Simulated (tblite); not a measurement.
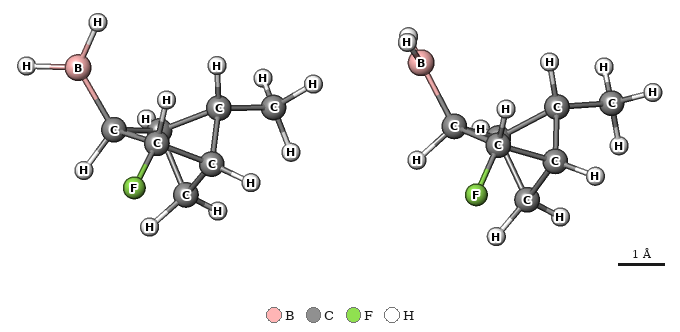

Two geometries of C₇H₁₂BF, drawn at one scale. One is the start of a relaxation, the other its converged end. The picture is a ball-and-stick view, seen at a tilt.

Level of theory: tblite, GFN2-xTB geometry optimisation, gas phase. 

Which of the two is the end point?

Answer. The right one is the relaxed one. The atom that moves furthest after the best rigid fit is an H atom (1.30 Å). Largest moves by element: H 1.30 Å, F 0.19 Å, C 0.17 Å, B 0.13 Å. Near-neighbour distances that change, for instance: C–C 1.495 → 1.540 Å, C–H 1.125 → 1.088 Å, C–C 1.517 → 1.553 Å, C–H 1.064 → 1.086 Å. Among the angles between lasting bonds that change: B–C–H 113.8° → 104.6°, C–C–H 109.5° → 116.7°, C–C–H 110.6° → 117.5°. Groups turn about B–C by about 70°, C–C by about 25°. Over 112 geometry steps the energy falls by 0.671 eV. Cost: 1.4 s on 1 thread of Arm Neoverse N1, with other jobs on the host.
